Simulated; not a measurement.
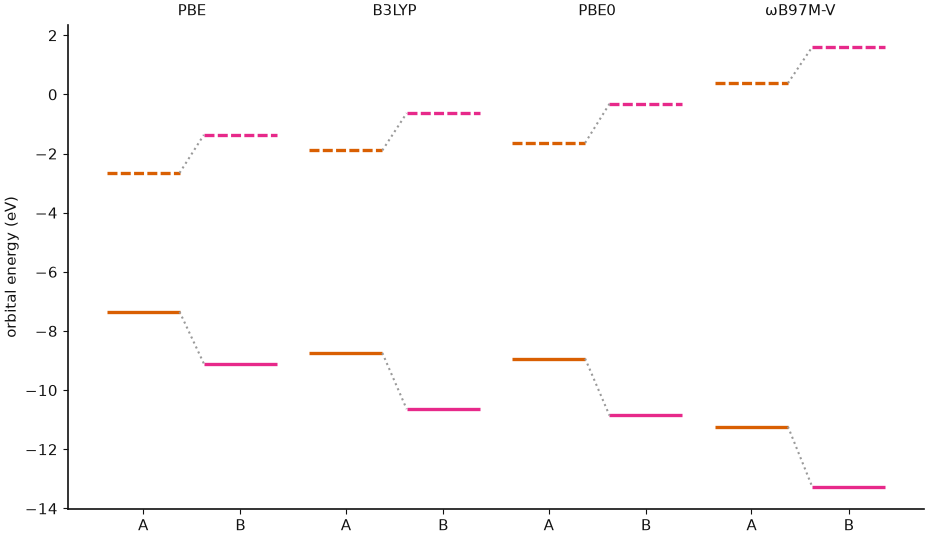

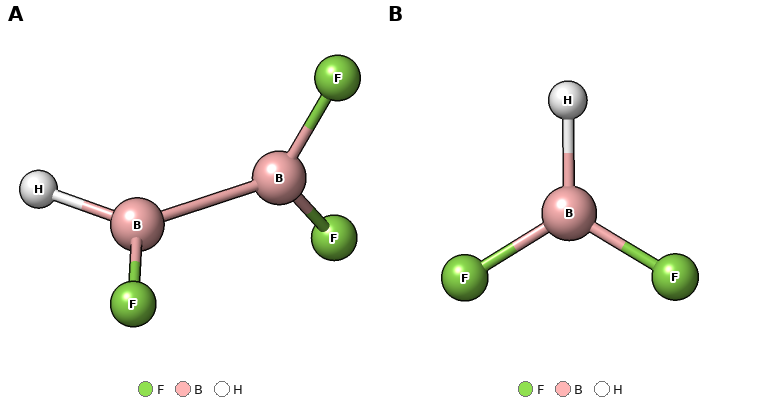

One change: A, B₂HF₃ (SMILES FBB(F)F), becomes B, BHF₂ (SMILES FBF). BHF (bound through B) on B is replaced by H. HOMO (solid) and LUMO (dashed) computed in def2-TZVPP at PBE0-D4/def2-TZVP geometries, both minima by their frequencies, gas phase. Empty levels above zero depend strongly on the basis.

What does the change do to HOMO and LUMO?

Answer. PBE: the HOMO falls by 1.76 eV, the LUMO rises by 1.29 eV, and the separation goes from 4.69 to 7.74 eV. B3LYP: the HOMO falls by 1.90 eV, the LUMO rises by 1.26 eV, and the separation goes from 6.85 to 10.01 eV. PBE0: the HOMO falls by 1.92 eV, the LUMO rises by 1.32 eV, and the separation goes from 7.29 to 10.54 eV. ωB97M-V: the HOMO falls by 2.04 eV, the LUMO rises by 1.23 eV, and the separation goes from 11.62 to 14.88 eV.

Do the functionals agree on the effect?

Answer. They agree on the direction for both levels; the HOMO shift lies between −2.04 and −1.76 eV and the LUMO shift between 1.23 and 1.32 eV, while the separations themselves differ by up to 7.1 eV between functionals.

Known limits of this run: one conformer of each flexible molecule.
